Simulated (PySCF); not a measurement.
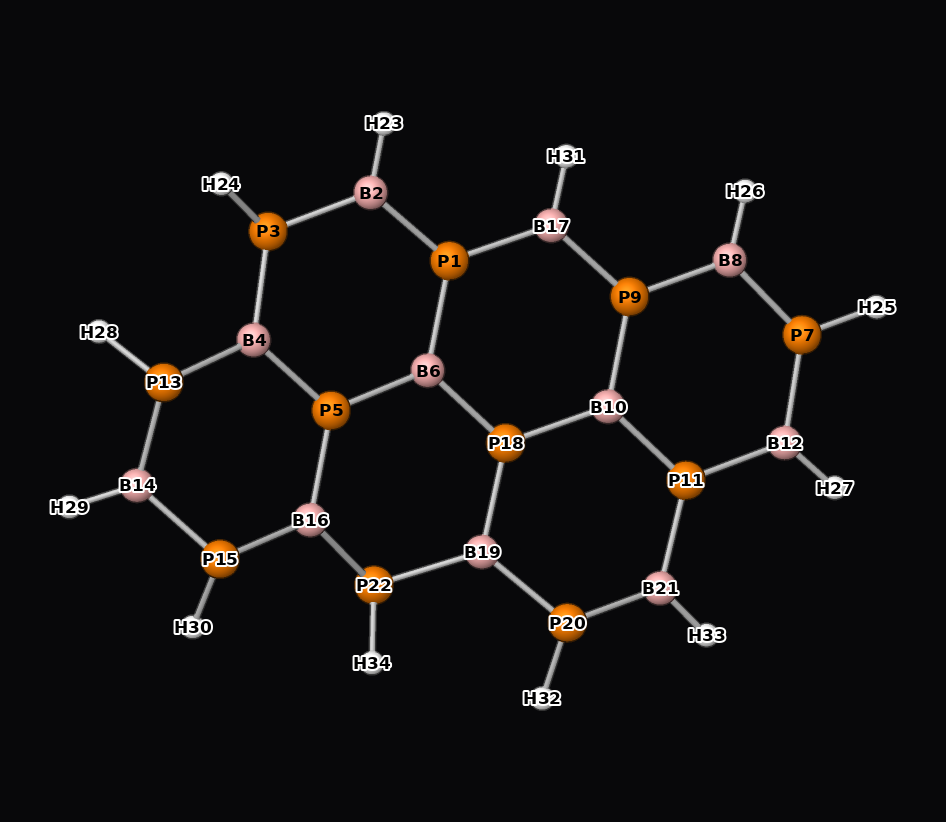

The questions are on isotropic NMR shieldings of the P atoms. The geometry was computed by an optimisation with GFN2-xTB. No frequency run is at hand to confirm it as a minimum. Properties computed with GIAO KT3/pcSseg-1 NMR shielding, non-relativistic, gas phase (PySCF 2.14.0).

List the isotropic NMR shieldings of the P atoms.

| atom | σ (ppm) |
| --- | --- |
| P1 | 309.3 |
| P3 | 379.7 |
| P5 | 329.7 |
| P7 | 347.8 |
| P9 | 298.0 |
| P11 | 302.7 |
| P13 | 411.0 |
| P15 | 406.2 |
| P18 | 323.1 |
| P20 | 377.5 |
| P22 | 418.8 |

The geometry is semi-empirical. Around B, P such bond lengths and angles can be off by a tenth of an ångström or more and by several degrees, and values that hang on the shape move with them.

The KT3/pcSseg-1 NMR shielding run behind this (34 atoms in its input) needed 29 s of wall time on 2 threads of Arm Neoverse V1, with a peak memory of 1 GiB. The host was shared, so the time is rough.
